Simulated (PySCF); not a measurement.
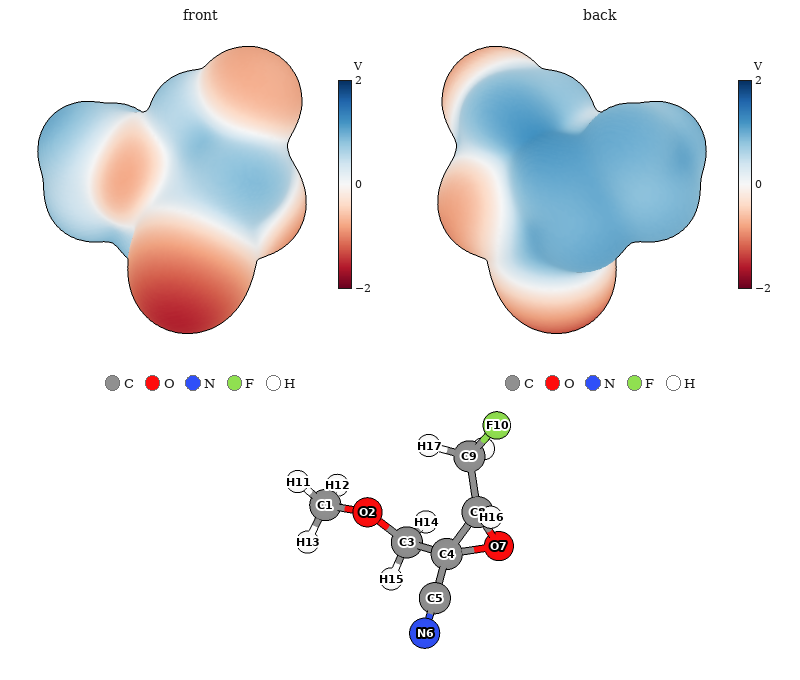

C₆H₈FNO₂. The molecular electrostatic potential painted on the density surface at 0.001 e/bohr³, seen from the front and from behind; red is negative and blue positive. The bare structure is drawn below in the same view.

Geometry: GFN2-xTB.

Level of theory: PySCF 2.14.0, PBE0/pcSseg-1, SCF density, gas phase, non-relativistic.

| atom | x (Å) | y (Å) | z (Å) |
| --- | --- | --- | --- |
| C | 2.5009 | -0.7800 | 0.0254 |
| O | 1.2147 | -0.3174 | 0.3663 |
| C | 0.6413 | 0.4935 | -0.6295 |
| C | -0.6467 | 1.0930 | -0.0840 |
| C | -0.4611 | 2.3016 | 0.6717 |
| N | -0.2953 | 3.2563 | 1.2771 |
| O | -1.7927 | 1.0216 | -0.8922 |
| C | -1.8014 | 0.2322 | 0.2571 |
| C | -1.7278 | -1.2735 | 0.1237 |
| F | -2.8407 | -1.8323 | 0.6923 |
| H | 2.8380 | -1.3893 | 0.8605 |
| H | 2.4745 | -1.3862 | -0.8872 |
| H | 3.1940 | 0.0555 | -0.1224 |
| H | 0.4096 | -0.0920 | -1.5328 |
| H | 1.3309 | 1.3047 | -0.9122 |
| H | -2.4737 | 0.5670 | 1.0449 |
| H | -0.8590 | -1.6721 | 0.6578 |
| H | -1.7144 | -1.5763 | -0.9280 |

**Describe the electrostatic potential map.**

The most negative region (about −1.5 V) lies over N6, the most positive (about +1.2 V) over C9, H14 and H18. N6 is a likely acceptor of a hydrogen bond.

**How polar is the molecule by this calculation?**

Its dipole moment is 4.67 D.

Timing: the PBE0/pcSseg-1 NMR shielding run behind this (18 atoms in its input) took 36 s of wall time on one thread of Arm Neoverse V2, with a peak memory of 0.94 GiB. The host was shared with other jobs, which can slow a run.
